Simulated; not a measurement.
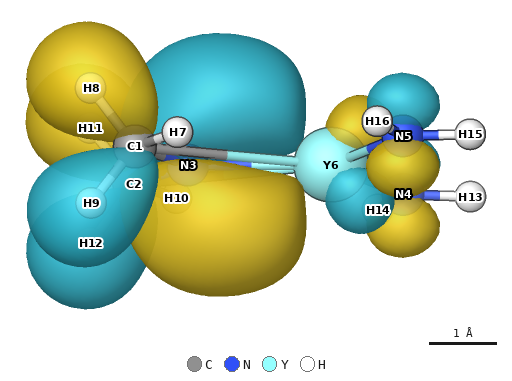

*C2H10N3Y. The HOMO at ±0.06 Å⁻³ᐟ² (yellow and cyan are the two phases), seen from one side.*

Geometry: PBE0-D4/def2-SVP; core potentials replace the inner electrons of Y.

The calculation used isolated molecule in a Gaussian basis; Kohn-Sham density functional theory, functional PBE0.

| atom | x (Å) | y (Å) | z (Å) |
| --- | --- | --- | --- |
| C | 0.2469 | -0.9188 | 1.8798 |
| C | 1.5293 | -1.4571 | -0.0601 |
| N | 0.4788 | -0.6452 | 0.4886 |
| N | -0.1758 | 1.1516 | -2.7165 |
| N | -2.1673 | 1.9788 | 0.3164 |
| Y | -0.6261 | 0.8231 | -0.6394 |
| H | -0.5648 | -0.2822 | 2.2799 |
| H | -0.0523 | -1.9724 | 2.0711 |
| H | 1.1403 | -0.7299 | 2.5142 |
| H | 1.6897 | -1.2291 | -1.1308 |
| H | 1.3146 | -2.5462 | 0.0040 |
| H | 2.5067 | -1.3033 | 0.4471 |
| H | -0.6255 | 1.8191 | -3.3437 |
| H | 0.5282 | 0.6815 | -3.2859 |
| H | -2.7470 | 2.7010 | -0.1122 |
| H | -2.4756 | 1.9293 | 1.2876 |

What is the character of this orbital?

By Hirshfeld shares it lies mainly on N3 (about 50 %), Y6 (about 10 %), C1 (about 10 %) and C2 (about 10 %). Its energy is −5.66 eV.

The run behind this (16 atoms in its input) took 11 s on 2 threads of Arm Neoverse V2. Launch command: `dft run input.yaml --threads 2 --pin off --max-ram 6090MiB --events-out events.jsonl --progress --plain --runs-dir runs`. The host was shared, and the program was a development build.
